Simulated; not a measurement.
**AlNH5F: geometry relaxation**

AlNH5F, computed with RKS PBE-D4/6-31G.

The input holds or restrains some coordinates. It belongs to a series of runs on one base structure; here: pulled along the bonds that form and break, towards end A.

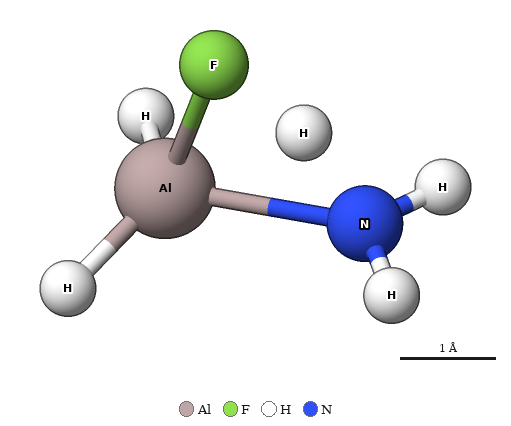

The input geometry (ball-and-stick view, seen at a tilt). Sticks mark near contacts. Bond lengths as drawn: Al–F 2.11 Å, Al–H 1.53 to 1.54 Å, Al–N 2.24 Å and H–N 1.01 Å.

Results in brief:

| quantity | value |
| --- | --- |
| outcome | converged under the restraints of the input |
| total energy | −10876.4980 eV |
| mean-field energy | −10876.4140 eV |
| largest force (length of the vector) at the end, held atoms and coordinates included | 0.878 eV/Å |
| hardware | 1 thread of Intel Xeon @ 2.90GHz (Ice Lake), 192 GiB of memory available, shared host |
| wall time | 12 s |
| peak memory | 0.14 GiB |

The input:
```yaml
crystal:
  periodic: [false, false, false]
  atoms:
    - { symbol: Al, position_ang: [0.5241, 0.8969, -0.4898] }
    - { symbol: F, position_ang: [-0.8703, 1.0416, 1.0872] }
    - { symbol: H, position_ang: [1.9348, 1.307, -0.0415] }
    - { symbol: H, position_ang: [-0.0556, 1.4339, -1.8049] }
    - { symbol: H, position_ang: [-0.7349, -0.1239, 0.7941] }
    - { symbol: "N", position_ang: [-0.1932, -1.1357, 0.1079] }
    - { symbol: H, position_ang: [-0.8993, -1.6605, -0.3899] }
    - { symbol: H, position_ang: [0.2944, -1.7593, 0.737] }
basis:
  gaussian: { orbitals: "6-31G" }
hamiltonian:
  xc: pbe
  dispersion: d4
relax:
  f_tol: 0.15
  max_steps: 25
  restrain:
    - { distance: [0, 5], at: 3.22, k: 30.0 }
    - { distance: [4, 1], at: 2.18, k: 30.0 }
    - { distance: [0, 1], at: 1.78, k: 30.0 }
    - { distance: [4, 5], at: 1.02, k: 30.0 }
```

Launch command:
```bash
dft run input.yaml --threads 1 --pin off --max-ram 2048MiB --backend cpu --events-out ev --progress --plain --runs-dir out
```

The program's output:
```
The last accepted step is kept in [file] (removed where the run ends without a failure and the disk answers)
Engine: dft, x86_64-unknown-linux-gnu
Functional definition: PBE
  parameter kappa = 0.804
  parameter beta = 0.06672455060314922
  exchange = pbe_x(kappa = kappa, mu = beta*pi^2/3)
  correlation = pbe_c(beta = beta)
553 factors; integrals over basis functions are off by at most 2.0e-4 eV
mean field evaluation 1: about -10868.4817 eV, gradient 6.1e1 eV
mean field evaluation 2: about -10838.6709 eV, gradient 1.2e2 eV
mean field evaluation 4: about -10875.7594 eV, gradient 1.0e1 eV
mean field evaluation 8: about -10875.9275 eV, gradient 3.2e-1 eV
mean field -10875.92787774 eV, -399.6829775383 hartree, gradient 2.3e-5 eV, S^2 0.000000; 0 other end points of the search recorded, 0 dependent functions left out
the calculation of the forces begins
reference -10875.92792358 eV, -399.6829792229 hartree; 17, 17 occupied and 24, 24 virtual orbitals, 553 factors
relax step   1: F+E_penalty+E_count = -10876.02458595 eV  Δ(F+E_penalty+E_count) = +0.000e0 eV  max|allowed force component| = 3.277e0 eV/Å  E_restraint = 31.77453581 eV  max|allowed force component, restraints' pulls added| = 3.758e1 eV/Å  Δτ_max = 0.0000 Å  (23 SCF iters, accepted)
  distance Al 0 - N 5 = 2.2368 Å
  distance H 4 - F 1 = 1.2094 Å
  distance Al 0 - F 1 = 2.1100 Å
  distance H 4 - N 5 = 1.3372 Å
these checks for a lower state are left out or cut short: starts, cluster_reference, orbital_swaps, neighbouring_geometries, increment
553 factors; integrals over basis functions are off by at most 2.0e-4 eV
mean field evaluation 16: about -10875.4265 eV, gradient 1.2e1 eV
mean field -10876.07820657 eV, -399.6885020210 hartree, gradient 3.8e-5 eV, S^2 0.000000; 0 other end points of the search recorded, 0 dependent functions left out
the calculation of the forces begins
reference -10876.07825270 eV, -399.6885037160 hartree; 17, 17 occupied and 24, 24 virtual orbitals, 553 factors
relax step   2: F+E_penalty+E_count = -10876.17232090 eV  Δ(F+E_penalty+E_count) = -1.477e-1 eV  max|allowed force component| = 5.571e0 eV/Å  E_restraint = 14.80718666 eV  max|allowed force component, restraints' pulls added| = 2.570e1 eV/Å  Δτ_max = 0.1920 Å  (26 SCF iters, accepted)
  distance Al 0 - N 5 = 2.5403 Å
  distance H 4 - F 1 = 1.5158 Å
  distance Al 0 - F 1 = 2.0236 Å
  distance H 4 - N 5 = 1.1771 Å
these checks for a lower state are left out or cut short: starts, cluster_reference, orbital_swaps, neighbouring_geometries, increment
553 factors; integrals over basis functions are off by at most 1.6e-4 eV
mean field -10876.29691323 eV, -399.6965393423 hartree, gradient 3.4e-5 eV, S^2 0.000000; 0 other end points of the search recorded, 0 dependent functions left out
the calculation of the forces begins
reference -10876.29695972 eV, -399.6965410510 hartree; 17, 17 occupied and 24, 24 virtual orbitals, 553 factors
relax step   3: F+E_penalty+E_count = -10876.38900242 eV  Δ(F+E_penalty+E_count) = -2.167e-1 eV  max|allowed force component| = 3.529e0 eV/Å  E_restraint = 4.69830663 eV  max|allowed force component, restraints' pulls added| = 1.106e1 eV/Å  Δτ_max = 0.1948 Å  (28 SCF iters, accepted)
  distance Al 0 - N 5 = 2.7896 Å
  distance H 4 - F 1 = 1.8481 Å
  distance Al 0 - F 1 = 1.9135 Å
  distance H 4 - N 5 = 1.0251 Å
these checks for a lower state are left out or cut short: starts, cluster_reference, orbital_swaps, neighbouring_geometries, increment
553 factors; integrals over basis functions are off by at most 1.7e-4 eV
mean field evaluation 32: about -10876.3207 eV, gradient 1.4e-3 eV
mean field -10876.32068134 eV, -399.6974128043 hartree, gradient 2.5e-5 eV, S^2 0.000000; 0 other end points of the search recorded, 0 dependent functions left out
the calculation of the forces begins
reference -10876.32072875 eV, -399.6974145467 hartree; 17, 17 occupied and 24, 24 virtual orbitals, 553 factors
relax step   4: F+E_penalty+E_count = -10876.40820776 eV  Δ(F+E_penalty+E_count) = -1.921e-2 eV  max|allowed force component| = 1.285e0 eV/Å  E_restraint = 0.29177706 eV  max|allowed force component, restraints' pulls added| = 2.913e0 eV/Å  Δτ_max = 0.1950 Å  (24 SCF iters, accepted)
  distance Al 0 - N 5 = 3.0878 Å
  distance H 4 - F 1 = 2.1411 Å
  distance Al 0 - F 1 = 1.7809 Å
  distance H 4 - N 5 = 0.9989 Å
these checks for a lower state are left out or cut short: starts, cluster_reference, orbital_swaps, neighbouring_geometries, increment
553 factors; integrals over basis functions are off by at most 1.8e-4 eV
mean field -10876.32909071 eV, -399.6977218429 hartree, gradient 9.8e-6 eV, S^2 0.000000; 0 other end points of the search recorded, 0 dependent functions left out
the calculation of the forces begins
reference -10876.32913777 eV, -399.6977235723 hartree; 17, 17 occupied and 24, 24 virtual orbitals, 553 factors
relax step   5: F+E_penalty+E_count = -10876.41467991 eV  Δ(F+E_penalty+E_count) = -6.472e-3 eV  max|allowed force component| = 2.207e0 eV/Å  E_restraint = 0.04190562 eV  max|allowed force component, restraints' pulls added| = 1.796e0 eV/Å  Δτ_max = 0.1943 Å  (25 SCF iters, accepted)
  distance Al 0 - N 5 = 3.1885 Å
  distance H 4 - F 1 = 2.2134 Å
  distance Al 0 - F 1 = 1.7645 Å
  distance H 4 - N 5 = 1.0411 Å
these checks for a lower state are left out or cut short: starts, cluster_reference, orbital_swaps, neighbouring_geometries, increment
553 factors; integrals over basis functions are off by at most 1.7e-4 eV
mean field -10876.40212463 eV, -399.7004057900 hartree, gradient 1.0e-5 eV, S^2 0.000000; 0 other end points of the search recorded, 0 dependent functions left out
the calculation of the forces begins
reference -10876.40217256 eV, -399.7004075512 hartree; 17, 17 occupied and 24, 24 virtual orbitals, 553 factors
relax step   6: F+E_penalty+E_count = -10876.48601523 eV  Δ(F+E_penalty+E_count) = -7.134e-2 eV  max|allowed force component| = 5.797e-1 eV/Å  E_restraint = 0.01607605 eV  max|allowed force component, restraints' pulls added| = 3.981e-1 eV/Å  Δτ_max = 0.2000 Å  (25 SCF iters, accepted)
  distance Al 0 - N 5 = 3.1905 Å
  distance H 4 - F 1 = 2.1858 Å
  distance Al 0 - F 1 = 1.7671 Å
  distance H 4 - N 5 = 1.0182 Å
these checks for a lower state are left out or cut short: starts, cluster_reference, orbital_swaps, neighbouring_geometries, increment
553 factors; integrals over basis functions are off by at most 1.7e-4 eV
mean field -10876.41395379 eV, -399.7008405037 hartree, gradient 3.7e-5 eV, S^2 0.000000; 0 other end points of the search recorded, 0 dependent functions left out
the calculation of the forces begins
reference -10876.41400155 eV, -399.7008422587 hartree; 17, 17 occupied and 24, 24 virtual orbitals, 553 factors
relax step   7: F+E_penalty+E_count = -10876.49795837 eV  Δ(F+E_penalty+E_count) = -1.194e-2 eV  max|allowed force component| = 7.060e-1 eV/Å  E_restraint = 0.01087077 eV  max|allowed force component, restraints' pulls added| = 6.716e-2 eV/Å  Δτ_max = 0.0542 Å  (22 SCF iters, accepted)
  distance Al 0 - N 5 = 3.1962 Å
  distance H 4 - F 1 = 2.1811 Å
  distance Al 0 - F 1 = 1.7674 Å
  distance H 4 - N 5 = 1.0210 Å
553 factors; integrals over basis functions are off by at most 1.7e-4 eV
mean field evaluation 64: about -10876.4140 eV, gradient 1.6e-2 eV
```

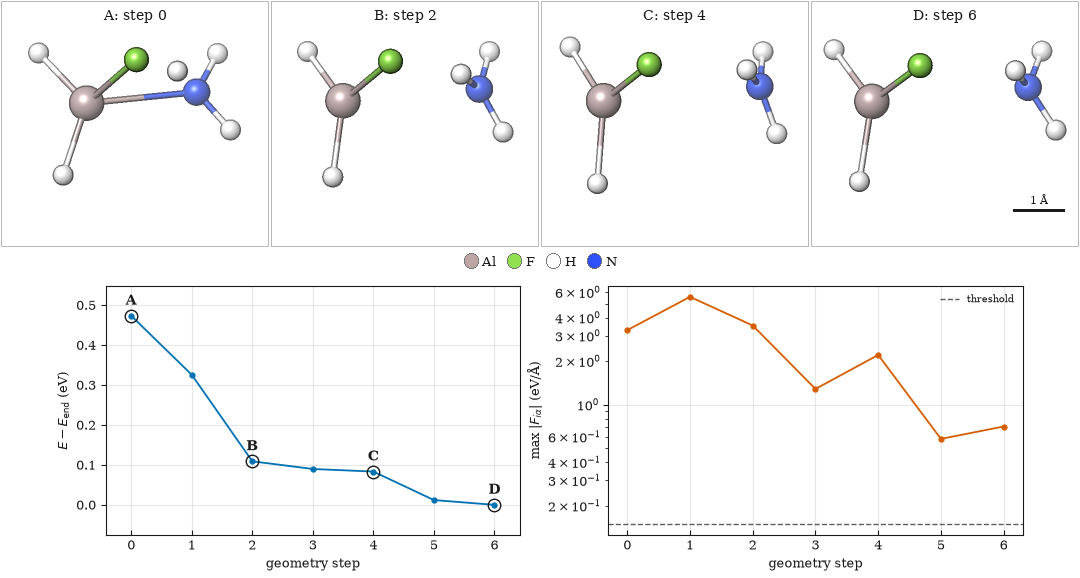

Frames of the restrained relaxation (ball-and-stick view, seen at a tilt) above the curves, on which the letters mark them (the first geometry is step 0 here and step 1 in the log).

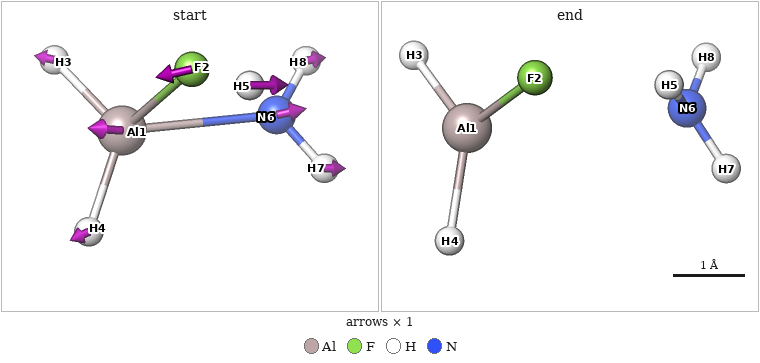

Before (left) and after (right) the restrained relaxation, at one scale (ball-and-stick view, seen at a tilt). The pink arrows give the displacements, at true length. After 6 geometry steps the energy has fallen by 0.473 eV. Largest force component: 3.3 eV/Å at the start, 0.71 eV/Å at the end. H5 moves most after the best rigid fit: 0.61 Å. Largest moves by element: H 0.61 Å, Al 0.59 Å, F 0.54 Å, N 0.44 Å. Among the contacts that change: Al1–N6 2.237 → 3.196 Å, Al1–F2 2.110 → 1.767 Å, H5–N6 1.337 → 1.021 Å, Al1–H4 1.534 → 1.612 Å. New bonds form: H5–N6 (1.34 → 1.02 Å). Bonds break: Al1–N6 (2.24 → 3.20 Å). Among the angles that change: H7–N6–H8 108.8° → 115.4°, H3–Al1–H4 120.2° → 125.5°, F2–Al1–H3 111.7° → 116.8°. (Atoms are counted from 1 in the order of the input.)

```
mean field -10876.41395379 eV, -399.7008405037 hartree, gradient 3.7e-5 eV, S^2 0.000000; 1 other end points of the search recorded, 0 dependent functions left out
the calculation of the forces begins
reference -10876.41400155 eV, -399.7008422587 hartree; 17, 17 occupied and 24, 24 virtual orbitals, 553 factors
Total energy: -10876.49800613 eV, -399.7039293701 hartree
Atom 0 at     0.544218     1.489595    -0.462588 Å, force    -0.404543    -0.676427     0.387761 eV/Å
Atom 1 at    -0.636803     1.443129     0.851494 Å, force     0.248301     0.061947    -0.274099 eV/Å
Atom 2 at     2.099240     1.558824    -0.040774 Å, force    -0.031015    -0.010981     0.030508 eV/Å
Atom 3 at    -0.032276     1.714111    -1.951669 Å, force    -0.027926    -0.006177     0.031204 eV/Å
Atom 4 at    -0.833333    -0.729062     0.853408 Å, force     0.001109    -0.049434    -0.003535 eV/Å
Atom 5 at    -0.395936    -1.468178     0.301379 Å, force     0.206485     0.706045    -0.162495 eV/Å
Atom 6 at    -1.005989    -1.949233    -0.351119 Å, force    -0.012225    -0.010945    -0.019096 eV/Å
Atom 7 at     0.260879    -2.059186     0.799968 Å, force     0.019813    -0.014027     0.009753 eV/Å
Dipole moment:     0.016940    -0.432049    -0.062254 e Å
```

Trajectory as extended XYZ (Å, eV, eV/Å), 7 frames, from step=1 to step=7:
```
8
Properties=species:S:1:pos:R:3:forces:R:3 step=1 energy=-10876.02459
Al    0.5241    0.8969   -0.4898   -1.4896  -1.6197   1.5494
F    -0.8703    1.0416    1.0872    1.0438   0.6837  -1.1026
H     1.9348    1.3070   -0.0415    0.9690   0.0614   0.5300
H    -0.0556    1.4339   -1.8049   -0.6353   0.1916  -0.9172
H    -0.7349   -0.1239    0.7941    0.0478  -2.3222  -0.2902
N    -0.1932   -1.1357    0.1079   -0.3095   3.2772   0.6644
H    -0.8993   -1.6605   -0.3899   -0.3101  -0.0892  -0.6660
H     0.2944   -1.7593    0.7370    0.6840  -0.1830   0.2321
8
Properties=species:S:1:pos:R:3:forces:R:3 step=2 energy=-10876.17232
Al    0.5214    1.0877   -0.4681   -2.2859  -1.3685   2.3635
F    -0.8185    1.1788    1.0457    1.4822   0.0527  -1.6690
H     1.9549    1.3134   -0.0326    1.3169   0.1042   0.5201
H    -0.0658    1.4422   -1.8226   -0.6343   0.2331  -1.1859
H    -0.7094   -0.3029    0.7452    0.4430  -2.4813  -0.7317
N    -0.2692   -1.2375    0.1811   -0.3811   5.5712   0.8978
H    -0.9193   -1.6898   -0.4024   -0.9652  -0.9487  -1.0152
H     0.3059   -1.7918    0.7539    1.0244  -1.1629   0.8204
8
Properties=species:S:1:pos:R:3:forces:R:3 step=3 energy=-10876.38900
Al    0.5073    1.2538   -0.4367   -2.1882  -1.0111   2.2306
F    -0.7587    1.3306    0.9961    1.3770  -0.0480  -1.5633
H     1.9734    1.3144   -0.0259    1.1983   0.0803   0.4111
H    -0.0740    1.4448   -1.8388   -0.5007   0.1920  -1.0402
H    -0.7058   -0.4960    0.7195   -0.3809  -0.0702   0.3756
N    -0.3303   -1.3199    0.2391    0.1938   3.5286   0.0993
H    -0.9357   -1.7110   -0.4205   -0.8227  -1.2331  -1.1555
H     0.3236   -1.8166    0.7674    1.1235  -1.4385   0.6425
8
Properties=species:S:1:pos:R:3:forces:R:3 step=4 energy=-10876.40821
Al    0.4934    1.4458   -0.4060   -0.7319  -1.0818   0.6871
F    -0.6838    1.4967    0.9293    0.4112   0.0790  -0.4702
H     2.0181    1.3207   -0.0100    0.3872   0.1737   0.1552
H    -0.0925    1.4557   -1.8762   -0.1731   0.2204  -0.3224
H    -0.7668   -0.6369    0.7696   -0.5263   0.6478   0.6074
N    -0.3896   -1.4293    0.2926    0.3105   1.2846  -0.1887
H    -0.9478   -1.7704   -0.4699    0.2719  -0.6645  -0.1203
H     0.3691   -1.8824    0.7707    0.0504  -0.6591  -0.3480
8
Properties=species:S:1:pos:R:3:forces:R:3 step=5 energy=-10876.41468
Al    0.5269    1.4653   -0.4423   -0.2212  -0.8945   0.2000
F    -0.6460    1.4807    0.8758    0.2164   0.1443  -0.2251
H     2.1163    1.4184    0.0121   -0.4585   0.1107  -0.1797
H    -0.1140    1.5675   -1.9595    0.2352   0.0731   0.3975
H    -0.8874   -0.7194    0.8975    0.4352  -0.7854  -0.5487
N    -0.4342   -1.4727    0.3397   -0.3840   2.2075   0.6160
H    -0.9244   -1.8129   -0.4647   -0.0421  -0.4129  -0.2430
H     0.3628   -1.9269    0.7415    0.2192  -0.4427  -0.0171
8
Properties=species:S:1:pos:R:3:forces:R:3 step=6 energy=-10876.48602
Al    0.5597    1.4517   -0.4790   -0.5237  -0.4097   0.5443
F    -0.6117    1.4779    0.8438    0.1926  -0.1029  -0.2455
H     2.0895    1.5703   -0.0006    0.0766  -0.0866  -0.0785
H    -0.0740    1.7060   -1.9342    0.0588  -0.0760  -0.0804
H    -0.8083   -0.6989    0.8160   -0.0935  -0.0518   0.1126
N    -0.4081   -1.4850    0.3076    0.3658   0.5797  -0.3010
H    -1.0116   -1.9587   -0.3593    0.0721   0.0548   0.1186
H     0.2644   -2.0633    0.8059   -0.1487   0.0925  -0.0701
8
Properties=species:S:1:pos:R:3:forces:R:3 step=7 energy=-10876.49796
Al    0.5442    1.4896   -0.4626   -0.4045  -0.6764   0.3878
F    -0.6368    1.4431    0.8515    0.2483   0.0619  -0.2741
H     2.0992    1.5588   -0.0408   -0.0310  -0.0110   0.0305
H    -0.0323    1.7141   -1.9517   -0.0279  -0.0062   0.0312
H    -0.8333   -0.7291    0.8534    0.0011  -0.0494  -0.0035
N    -0.3959   -1.4682    0.3014    0.2065   0.7060  -0.1625
H    -1.0060   -1.9492   -0.3511   -0.0122  -0.0109  -0.0191
H     0.2609   -2.0592    0.8000    0.0198  -0.0140   0.0098
```
